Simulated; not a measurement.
# LuSe: a line through an energy map

How does the energy of LuSe (Fm-3m, No. 225; 2 atoms in the cell) vary with equal normal strain along x and y, at engineering shear strain xy = −14.0 %?

Program: an electronic-structure code. Level of theory: DFT PBEsol, scalar-relativistic, plane waves, PAW. These are calculated values, not measurements.

**1. Starting point**

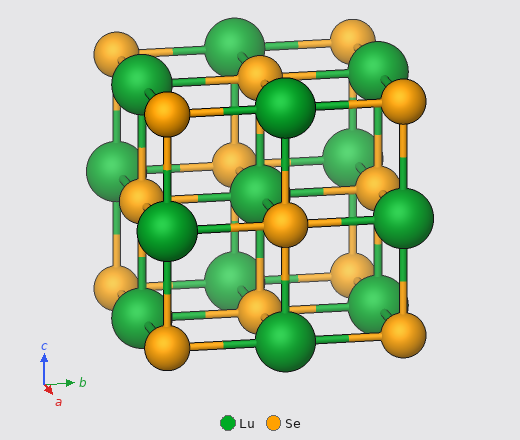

The starting structure, seen slightly off an axis (lutetium green, selenium orange). Atoms on the faces are drawn again on the opposite ones. The cell drawn here is the conventional one.

Coordinates:

```cif
data_structure
_symmetry_space_group_name_H-M 'Fm-3m'
_symmetry_Int_Tables_number 225
_cell_length_a 5.5516
_cell_length_b 5.5516
_cell_length_c 5.5516
_cell_angle_alpha 90.000
_cell_angle_beta 90.000
_cell_angle_gamma 90.000
_cell_volume 171.10
loop_
_atom_site_label
_atom_site_type_symbol
_atom_site_symmetry_multiplicity
_atom_site_Wyckoff_symbol
_atom_site_fract_x
_atom_site_fract_y
_atom_site_fract_z
_atom_site_occupancy
Lu1 Lu 4 b 0.50000 0.00000 0.00000 1
Se1 Se 4 a 0.00000 0.00000 0.00000 1
```

It is the result of an earlier relaxation at this level (volume 21.39 Å³/atom; gap on the mesh: none (metal)).

**2. What is varied**

The energy is mapped over two homogeneous strains (x along [1 0 0], y along [0 1 0], z along [0 0 1] of the conventional cell).

The axes are (1) engineering shear strain xy: 9 values from −14.0 %; (2) equal normal strain along x and y: 9 values from −4 to 4 %.

Nothing else is relaxed (symmetry fixes all fractional coordinates). Energies count from the relaxed crystal. Points are written as (first, second).

**3. The run at (−14.0 %, −4 %)**

Input file input.yaml:

```yaml
crystal:
  lattice:
    - [-0.1943043578, 2.6647454785, 2.7757765401]
    - [2.6647454785, -0.1943043578, 2.7757765401]
    - [2.4704411207, 2.4704411207, 0.0]
  atoms:
    - { symbol: Lu, position: [0.5, 0.5, 0.5] }
    - { symbol: Se, position: [0.0, 0.0, 0.0] }
basis:
  ecutwfc: 420
kpoints:
  mp_grid: { grid: [14, 14, 14] }
hamiltonian:
  xc: pbesol
scf:
  occupations: { method: gaussian, width: 0.15 }
output:
  forces: true
  stress: true
  eigenvalues: true
```

Command:

```bash
$ dft run input.yaml --threads 2 --pin off --max-ram 5120MiB --backend cpu --events-out ev --progress --plain --runs-dir out
```

What it wrote (excerpt; [...] marks lines left out):

```text
Warning: RAYON_NUM_THREADS=2 ignored (pool sized by the plan → 2); use --threads N
[...]
Pseudopotentials: kind: paw
Pseudopotential: Lu, paw, valence charge 25, recommended cutoff 420 eV (normal), Lu.paw
Pseudopotential: Se, paw, valence charge 16, recommended cutoff 420 eV (normal), Se.paw
Functional definition: PBEsol
[...]
Crystal: 2 atoms, lattice volume = 39.211 Å³
Basis set: ecut = 420 eV, 787 PW (Γ), exchange–correlation on 54×54×48 points (8 copies of the dense FFT grid, shifted against one another)
Bands: 25, of which v1, the nominal top of the filled ones, is band 21 counted from 1 (20 counted from 0)
Symmetry: 8 space group operations
Space group: Immm (ITA 71), of the structure as read, at distance tolerance 3.4e-5 Å
k-points: 428 of 2744
[...]
SCF iter   1: F=—  HF=-20038.743254 eV  |F-HF|=—  |Δ(HF+E_count)|=         —  Δρ=2.54e-3  dr2=2.74e-3  ethr=1.77e-3  ⟨swp⟩=5.2  Hψ=52021  notcnv=0
[...]
SCF iter   7: F=-20038.739560 eV  HF=-20038.739560 eV  |F-HF|=6.09e-9  |Δ(HF+E_count)|=   2.57e-8  Δρ=6.97e-6  dr2=1.42e-8  ethr=2.44e-10  ⟨swp⟩=10.4  Hψ=72113  notcnv=0
[...]
SCF converged after 7 iterations
Free energy (F): -20038.739560 eV
[...]
E sigma→0 (E₀):  -20038.735207 eV
Entropy (-TS):   -0.008705 eV (-4.353 meV/atom)
Fermi energy:    17.750446 eV
[...]
--- Forces (eV/Å), atoms counted from 1 ---
  atom   1  Lu     0.00000000     0.00000000    -0.00000000
  atom   2  Se     0.00000000     0.00000000    -0.00000000
[...]
--- Stress (GPa, compression-positive) ---
       14.887418       3.234245      -0.000000
        3.234245      14.887418       0.000000
       -0.000000       0.000000       1.313853
  P = ⅓ Tr σ = 10.3629 GPa (103.629 kbar)
--- Band table (eV; the first three rows and the last of 428) ---
  k-point 0: bands = ["-39.1630", "-31.4996", "-31.4861", "-31.4855", "-31.4681", "-31.4644", "-9.9405", "-9.8717", "-9.7883", "1.5635", "11.7796", "11.8127", "11.8639", "12.0004", "12.0513", "12.0593", "12.0725", "14.7988", "14.9559", "15.7636", "16.8425", "16.8896", "18.1511", [...]
[...]
```

Run time: 6.8 s. Hardware: 2 threads of Intel Xeon 6975P-C (Granite Rapids), shared host; peak memory 0.65 GiB.

Energy on the map's scale: 97 meV/atom.

**4. Changing settings: mp_grid.grid [21, 21, 21]**

input.yaml, as its differences from that of step 3:

```diff
@@ -11,3 +11,3 @@
 kpoints:
-  mp_grid: { grid: [14, 14, 14] }
+  mp_grid: { grid: [21, 21, 21] }
 hamiltonian:
@@ -18,3 +18,3 @@
   forces: true
+  eigenvalues: true
   stress: true
-  eigenvalues: true
```

Command:

```bash
$ dft run input.yaml --threads 2 --pin off --max-ram 5120MiB --backend cpu --events-out ev --progress --plain --runs-dir out
```

What it wrote (excerpt; [...] marks lines left out):

```text
Warning: RAYON_NUM_THREADS=2 ignored (pool sized by the plan → 2); use --threads N
[...]
[... 4 set-up lines as earlier in the session ...]
[...]
Crystal: 2 atoms, lattice volume = 39.211 Å³
Basis set: ecut = 420 eV, 787 PW (Γ), exchange–correlation on 54×54×48 points (8 copies of the dense FFT grid, shifted against one another)
Bands: 25, of which v1, the nominal top of the filled ones, is band 21 counted from 1 (20 counted from 0)
[... 2 set-up lines as earlier in the session ...]
k-points: 1331 of 9261
[...]
SCF iter   1: F=—  HF=-20038.743431 eV  |F-HF|=—  |Δ(HF+E_count)|=         —  Δρ=2.55e-3  dr2=2.78e-3  ethr=1.77e-3  ⟨swp⟩=5.2  Hψ=161884  notcnv=0
[...]
SCF iter   7: F=-20038.739703 eV  HF=-20038.739703 eV  |F-HF|=7.25e-9  |Δ(HF+E_count)|=   1.74e-8  Δρ=7.20e-6  dr2=1.62e-8  ethr=2.44e-10  ⟨swp⟩=10.5  Hψ=226607  notcnv=0
[...]
SCF converged after 7 iterations
Free energy (F): -20038.739703 eV
[...]
E sigma→0 (E₀):  -20038.735416 eV
Entropy (-TS):   -0.008573 eV (-4.286 meV/atom)
Fermi energy:    17.761121 eV
[...]
--- Forces (eV/Å), atoms counted from 1 ---
  atom   1  Lu     0.00000000     0.00000000     0.00000000
  atom   2  Se     0.00000000     0.00000000    -0.00000000
[...]
--- Stress (GPa, compression-positive) ---
       14.852122       3.253923      -0.000000
        3.253923      14.852122       0.000000
       -0.000000       0.000000       1.385338
  P = ⅓ Tr σ = 10.3632 GPa (103.632 kbar)
--- Band table (eV; the first three rows and the last of 1331) ---
  k-point 0: bands = ["-39.1625", "-31.5002", "-31.4866", "-31.4859", "-31.4687", "-31.4648", "-9.9401", "-9.8712", "-9.7878", "1.5632", "11.7800", "11.8130", "11.8643", "12.0007", "12.0518", "12.0597", "12.0729", "14.7989", "14.9555", "15.7634", "16.8426", "16.8899", "18.1511", [...]
[...]
```

It took 20 s on 2 threads of Intel Xeon 6975P-C (Granite Rapids), shared host; peak memory 1.2 GiB.

```
    run     ending  energy change  pressure (GPa)  gap (eV)  force (eV/Å)  cycles   time
 step 3  converged              0            10.4      0.00          0.00       7  6.8 s
variant  converged  -0.1 meV/atom            10.4      0.00          0.00       7   20 s
```

Changing the k-point mesh hardly moves the energy: -0.1 meV/atom. Cost: 20 s against 6.8 s.

**5. Point (−14.0 %, −3 %)**

input.yaml, as its differences from that of step 3:

```diff
@@ -2,5 +2,5 @@
   lattice:
-    - [-0.1943043578, 2.6647454785, 2.7757765401]
-    - [2.6647454785, -0.1943043578, 2.7757765401]
-    - [2.4704411207, 2.4704411207, 0.0]
+    - [-0.1943043578, 2.6925032439, 2.7757765401]
+    - [2.6925032439, -0.1943043578, 2.7757765401]
+    - [2.4981988861, 2.4981988861, 0.0]
   atoms:
```

Command:

```bash
$ dft run input.yaml --threads 2 --pin off --max-ram 5120MiB --backend cpu --events-out ev --progress --plain --runs-dir out
```

What it wrote (excerpt; [...] marks lines left out):

```text
[...]
SCF converged after 7 iterations
Free energy (F): -20038.806532 eV
[...]
E sigma→0 (E₀):  -20038.802106 eV
Entropy (-TS):   -0.008851 eV (-4.425 meV/atom)
Fermi energy:    17.368915 eV
[...]
--- Forces (eV/Å), atoms counted from 1 ---
  atom   1  Lu     0.00000000     0.00000000    -0.00000000
  atom   2  Se     0.00000000     0.00000000    -0.00000000
[...]
--- Stress (GPa, compression-positive) ---
       10.742526       3.061857       0.000000
        3.061857      10.742526      -0.000000
       -0.000000      -0.000000       0.984531
  P = ⅓ Tr σ = 7.4899 GPa (74.899 kbar)
--- Band table (eV; the first three rows and the last of 428) ---
  k-point 0: bands = ["-39.6039", "-31.8781", "-31.8658", "-31.8654", "-31.8474", "-31.8455", "-10.3670", "-10.3089", "-10.2288", "1.2752", "11.3645", "11.3935", "11.4401", "11.5679", "11.6148", "11.6232", "11.6352", "14.3641", "14.5612", "15.2947", "16.4787", "16.5725", "17.8586", [...]
[...]
```

Run time: 7.8 s. Hardware: 2 threads of Intel Xeon 6975P-C (Granite Rapids), shared host; peak memory 0.66 GiB.

Energy on the map's scale: 64 meV/atom.

**6. Point (−14.0 %, −2 %)**

input.yaml, as its differences from that of step 5:

```diff
@@ -2,5 +2,5 @@
   lattice:
-    - [-0.1943043578, 2.6925032439, 2.7757765401]
-    - [2.6925032439, -0.1943043578, 2.7757765401]
-    - [2.4981988861, 2.4981988861, 0.0]
+    - [-0.1943043578, 2.7202610093, 2.7757765401]
+    - [2.7202610093, -0.1943043578, 2.7757765401]
+    - [2.5259566515, 2.5259566515, 0.0]
   atoms:
```

Command:

```bash
$ dft run input.yaml --threads 2 --pin off --max-ram 5120MiB --backend cpu --events-out ev --progress --plain --runs-dir out
```

What it wrote (excerpt; [...] marks lines left out):

```text
[...]
SCF converged after 7 iterations
Free energy (F): -20038.853827 eV
[...]
E sigma→0 (E₀):  -20038.849299 eV
Entropy (-TS):   -0.009057 eV (-4.528 meV/atom)
Fermi energy:    16.998852 eV
[...]
--- Forces (eV/Å), atoms counted from 1 ---
  atom   1  Lu     0.00000000     0.00000000    -0.00000000
  atom   2  Se     0.00000000     0.00000000     0.00000000
[...]
--- Stress (GPa, compression-positive) ---
        7.084612       2.877976       0.000000
        2.877976       7.084612      -0.000000
        0.000000      -0.000000       0.648432
  P = ⅓ Tr σ = 4.9392 GPa (49.392 kbar)
--- Band table (eV; the first three rows and the last of 428) ---
  k-point 0: bands = ["-40.0346", "-32.2461", "-32.2356", "-32.2342", "-32.2160", "-32.2159", "-10.7852", "-10.7353", "-10.6589", "0.9946", "10.9581", "10.9832", "11.0256", "11.1452", "11.1882", "11.1972", "11.2080", "13.9467", "14.1765", "14.8431", "16.1249", "16.2546", "17.5715", [...]
[...]
```

Wall time 6.2 s (2 threads of Intel Xeon 6975P-C (Granite Rapids), shared host); peak memory 0.67 GiB.

On the map this point reads 40 meV/atom.

**7. Point (−14.0 %, −1 %)**

input.yaml, as its differences from that of step 6:

```diff
@@ -2,5 +2,5 @@
   lattice:
-    - [-0.1943043578, 2.7202610093, 2.7757765401]
-    - [2.7202610093, -0.1943043578, 2.7757765401]
-    - [2.5259566515, 2.5259566515, 0.0]
+    - [-0.1943043578, 2.7480187747, 2.7757765401]
+    - [2.7480187747, -0.1943043578, 2.7757765401]
+    - [2.5537144169, 2.5537144169, 0.0]
   atoms:
```

Command:

```bash
$ dft run input.yaml --threads 2 --pin off --max-ram 5120MiB --backend cpu --events-out ev --progress --plain --runs-dir out
```

What it wrote (excerpt; [...] marks lines left out):

```text
Warning: RAYON_NUM_THREADS=2 ignored (pool sized by the plan → 2); use --threads N
[...]
[... 4 set-up lines as earlier in the session ...]
[...]
Crystal: 2 atoms, lattice volume = 41.714 Å³
Basis set: ecut = 420 eV, 809 PW (Γ), exchange–correlation on 54×54×50 points (8 copies of the dense FFT grid, shifted against one another)
Bands: 25, of which v1, the nominal top of the filled ones, is band 21 counted from 1 (20 counted from 0)
[... 1 set-up line as earlier in the session ...]
Space group: Immm (ITA 71), of the structure as read, at distance tolerance 3.5e-5 Å
k-points: 428 of 2744
[...]
SCF iter   1: F=—  HF=-20038.887017 eV  |F-HF|=—  |Δ(HF+E_count)|=         —  Δρ=2.34e-3  dr2=2.54e-3  ethr=1.77e-3  ⟨swp⟩=5.3  Hψ=51856  notcnv=0
[...]
SCF iter   7: F=-20038.883476 eV  HF=-20038.883476 eV  |F-HF|=1.60e-10  |Δ(HF+E_count)|=   5.53e-8  Δρ=8.09e-6  dr2=1.92e-8  ethr=2.44e-10  ⟨swp⟩=10.4  Hψ=74836  notcnv=0
[...]
SCF converged after 7 iterations
Free energy (F): -20038.883476 eV
[...]
E sigma→0 (E₀):  -20038.878825 eV
Entropy (-TS):   -0.009304 eV (-4.652 meV/atom)
Fermi energy:    16.639532 eV
[...]
--- Forces (eV/Å), atoms counted from 1 ---
  atom   1  Lu     0.00000000     0.00000000    -0.00000000
  atom   2  Se     0.00000000     0.00000000     0.00000000
[...]
--- Stress (GPa, compression-positive) ---
        3.870273       2.685934       0.000000
        2.685934       3.870273      -0.000000
        0.000000      -0.000000       0.301535
  P = ⅓ Tr σ = 2.6807 GPa (26.807 kbar)
--- Band table (eV; the first three rows and the last of 428) ---
  k-point 0: bands = ["-40.4552", "-32.6039", "-32.5953", "-32.5926", "-32.5760", "-32.5744", "-11.1950", "-11.1511", "-11.0787", "0.7212", "10.5602", "10.5815", "10.6201", "10.7322", "10.7715", "10.7811", "10.7909", "13.5459", "13.8015", "14.4080", "15.7809", "15.9339", "17.2893", [...]
[...]
```

Run time: 7 s. Hardware: 2 threads of Intel Xeon 6975P-C (Granite Rapids), shared host; peak memory 0.67 GiB.

On the map this point reads 25 meV/atom.

[end of part 1 of 2]
